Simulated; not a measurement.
# Li3SbO2: from a guess to a relaxed structure

Aim: relax a trial structure of Li3SbO2 and see where it ends.

Program: an electronic-structure code. Level of theory: DFT PBE, scalar-relativistic, plane waves, PAW. These are calculated values, not measurements.

### Step 1. Starting point

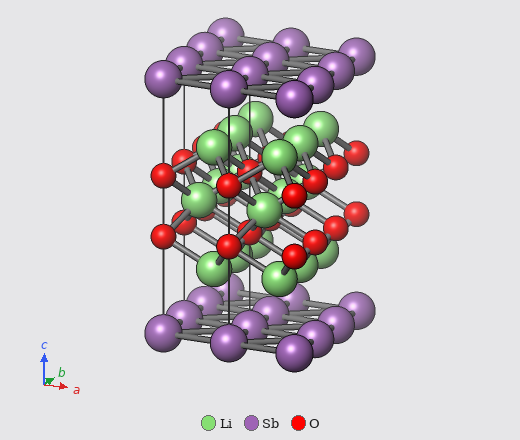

The starting structure, seen slightly off an axis (lithium green, antimony purple, oxygen red). 2×3×1 cells are drawn. Atoms on the faces are drawn again on the opposite ones.

Structure file:

```
Li Sb O
1.0
     2.72823    0.00000    0.00000
    -1.36411    2.36271    0.00000
     0.00000    0.00000    7.80765
Li Sb O
3 1 2
Direct
  0.66667 0.33333 0.26057
  0.33333 0.66667 0.50000
  0.66667 0.33333 0.73943
  0.00000 0.00000 0.00000
  0.00000 0.00000 0.38029
  0.00000 0.00000 0.61971
```

The cell is invented: close-packed anion layers stacked AAA|A, with sites between them filled layer by layer (P-6m2, No. 187). Lengths come from tabulated atomic sizes and are only a guess.

### Step 2. Probe: one point on a coarse mesh

input.yaml reads:

```yaml
crystal:
  lattice:
    - [2.72822573, 0.0, 0.0]
    - [-1.36411286, 2.36271279, 0.0]
    - [0.0, 0.0, 7.80764637]
  atoms:
    - { symbol: Li, position: [0.66666667, 0.33333333, 0.26057106] }
    - { symbol: Li, position: [0.33333333, 0.66666667, 0.5] }
    - { symbol: Li, position: [0.66666667, 0.33333333, 0.73942894] }
    - { symbol: Sb, position: [0.0, 0.0, 0.0] }
    - { symbol: O, position: [0.0, 0.0, 0.38028553] }
    - { symbol: O, position: [0.0, 0.0, 0.61971447] }
basis:
  ecutwfc: 420
kpoints:
  mp_grid: { grid: [9, 9, 2] }
hamiltonian:
  xc: pbe
scf:
  occupations: { method: gaussian, width: 0.1 }
  lower_state_search: "off"
output:
  forces: true
  stress: true
  eigenvalues: true
```

Command:

```bash
$ dft run input.yaml --threads 1 --pin off --max-ram 2048MiB --backend cpu --events-out ev --progress --plain --runs-dir out
```

What it wrote (excerpt; [...] marks lines left out):

```text
[...]
SCF converged after 8 iterations
Free energy (F): -8231.645909 eV
[...]
E sigma→0 (E₀):  -8231.640783 eV
Entropy (-TS):   -0.010252 eV (-1.709 meV/atom)
Fermi energy:    11.138763 eV
[...]
--- Forces (eV/Å), atoms counted from 1 ---
  atom   1  Li    -0.00000000     0.00000000     2.01409287
  atom   2  Li     0.00000000    -0.00000000     0.00000000
  atom   3  Li     0.00000000     0.00000000    -2.01409287
  atom   4  Sb    -0.00000000     0.00000000     0.00000000
  atom   5  O     -0.00000000     0.00000000    -1.08882606
  atom   6  O     -0.00000000     0.00000000     1.08882606
[...]
--- Stress (GPa, compression-positive) ---
       68.612101       0.000000       0.000000
        0.000000      68.612101       0.000000
        0.000000       0.000000      23.656322
  P = ⅓ Tr σ = 53.6268 GPa (536.268 kbar)
--- Band table (eV; the first three rows and the last of 24) ---
  k-point 0: bands = ["-33.2089", "-33.2029", "-31.4057", "-18.9153", "-18.9153", "-18.8292", "-18.4612", "-18.4612", "-7.7311", "-5.8062", "-4.5477", "4.6352", "5.9165", "9.6203", "9.6203", "10.9323", "10.9323", "11.6175", "16.4765", "21.0947", "21.8352", "21.8352", "21.8409", "22.2060"]
[...]
```

Run time: 3.1 s. Hardware: 1 thread of Intel Xeon Platinum 8375C at 2.90GHz (Ice Lake), shared host; peak memory 0.41 GiB.

The probe gives pressure 53.6 GPa, largest force 2.01 eV/Å, gap on this mesh none (metal). A cheap, loose relaxation comes first.

(Part 1 of 3 ends here.)
